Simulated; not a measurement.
# EuTiO3: single-point calculation

The run: single-point calculation of EuTiO3 (5 atoms in the cell). Method and program: DFT, PBE, plane waves, PAW.

The structure was built on a prototype by a generator; it need not be a known phase.

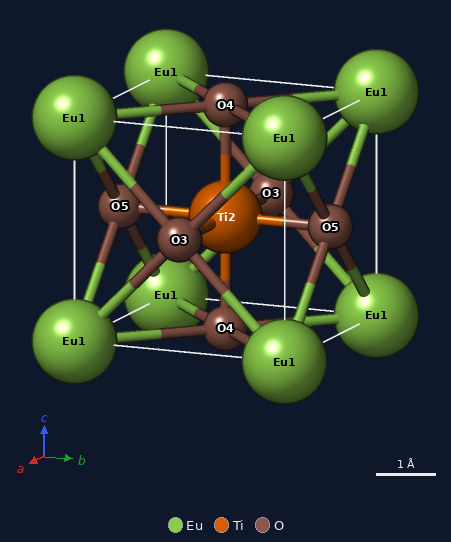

The structure (ball-and-stick view of the cell of the calculation, seen slightly off an axis; atoms are numbered from 1 in the order of the input). An atom can appear more than once, as a periodic image.

The input
```yaml
crystal:
  lattice:
    - [3.9258061326, 0.0, 0.0]
    - [0.0, 3.9258061326, 0.0]
    - [0.0, 0.0, 3.9258061326]
  atoms:
    - { symbol: Eu, position: [0.0, 0.0, 0.0], spin: 7.3 }
    - { symbol: Ti, position: [0.5, 0.5, 0.5] }
    - { symbol: O, position: [0.0, 0.5, 0.5] }
    - { symbol: O, position: [0.5, 0.5, 0.0] }
    - { symbol: O, position: [0.5, 0.0, 0.5] }
basis:
  ecutwfc: 420
kpoints:
  mp_grid: { grid: [8, 8, 8] }
hamiltonian:
  xc: pbe
scf:
  occupations: { method: gaussian, width: 0.05 }
  lower_state_search: "off"
  max_iter: 100
output:
  forcess: true
  eigenvalues: true
  stress: true
magnetization:
  spin_polarized: true
```

Hardware: 8 threads of Arm Neoverse V2, 24 GiB of memory available, shared host.

Run as:
```bash
dft run input.yaml --threads 8 --pin off --max-ram 14336MiB --backend cpu --events-out ev --progress --plain --runs-dir out
```

What the program printed
```
Error: YAML parse error: error: line 23 column 3: unknown field `forcess`, expected one of write_density, write_potential, write_potential_components, volumetric_format, write_bands, fatbands, populations, hubbard, elf, band_densities, bader, dos, optics, efg, charged_corrections, wannier, polarization, topological_invariants, transmission, current_voltage, crpa, pair_interaction, rpa_energy, embedding, core_levels, xc_energy_on_converged_density, boltztrap, local_orbitals, orbitals, eigenstates, states_by_energy, atomic_orbital_hamiltonian, active_space, given_orbital_levels, support_matrices, forces, stress, cutoff_correction, eigenvalues, band_residual_tolerance, publish_guard_bands
  --> <input>:23:3
   |
21 |   max_iter: 100
22 | output:
23 |   forcess: true
   |   ^ unknown field `forcess`, expected one of write_density, write_potential, write_potential_components, volumetric_format, write_bands, fatbands, populations, hubbard, elf, band_densities, bader, dos, optics, efg, charged_corrections, wannier, polarization, topological_invariants, transmission, current_voltage, crpa, pair_interaction, rpa_energy, embedding, core_levels, xc_energy_on_converged_density, boltztrap, local_orbitals, orbitals, eigenstates, states_by_energy, atomic_orbital_hamiltonian, active_space, given_orbital_levels, support_matrices, forces, stress, cutoff_correction, eigenvalues, band_residual_tolerance, publish_guard_bands
24 |   eigenvalues: true
25 |   stress: true
   |
```

What the run reported

| quantity | value |
| --- | --- |
| outcome | refused by the program |
| space group (tolerance 0.01 Å) | Pm-3m (221) |

Diagnosis

A setting was made wrong on purpose: a misspelt key (`output.forces`). The program refused the input: “YAML parse error: error: line 23 column 3: unknown field `forcess`, expected one of write_density, write_potential, write_potential_components, volumetric_format, write_bands, fatbands, populations, hubbard, elf, band_densities, bader, dos, optics, efg, charged_corrections, wannier, polarization, …”

Run time: the run behind this (5 atoms in its input) lasted 0.02 s of wall time on 8 threads of Arm Neoverse V2. The machine was shared, so the time is rough. The program was a development build.
